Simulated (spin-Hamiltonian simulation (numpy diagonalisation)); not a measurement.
# Simulated EPR of Cd⁺

This powder spectrum is simulated, not measured: a spin Hamiltonian for Cd⁺ (an ion with a single 5s electron) with chosen parameters was diagonalised for many field directions at 9.6 GHz.

Parameters: spin S = 1/2; g = 1.9872; A(¹¹³Cd) = −9602 MHz; line width 2 mT from peak to peak.

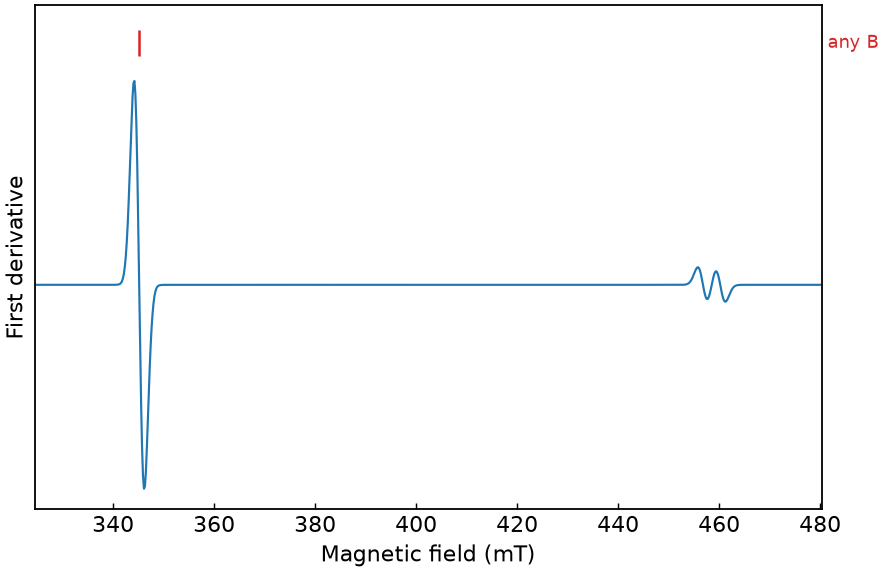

The mark above the curve shows the computed position, which hardly depends on the direction of the field, hyperfine splitting left out.

**Where do ¹¹³Cd atoms absorb, and why not evenly on both sides of 345 mT?** At 460.2 mT. The hyperfine coupling of 9.60 GHz isn't small beside the microwave quantum of 9.6 GHz, so electron and nuclear spin don't follow the field separately. ¹¹¹Cd, whose coupling is 4 % smaller, absorbs at 456.8 mT.
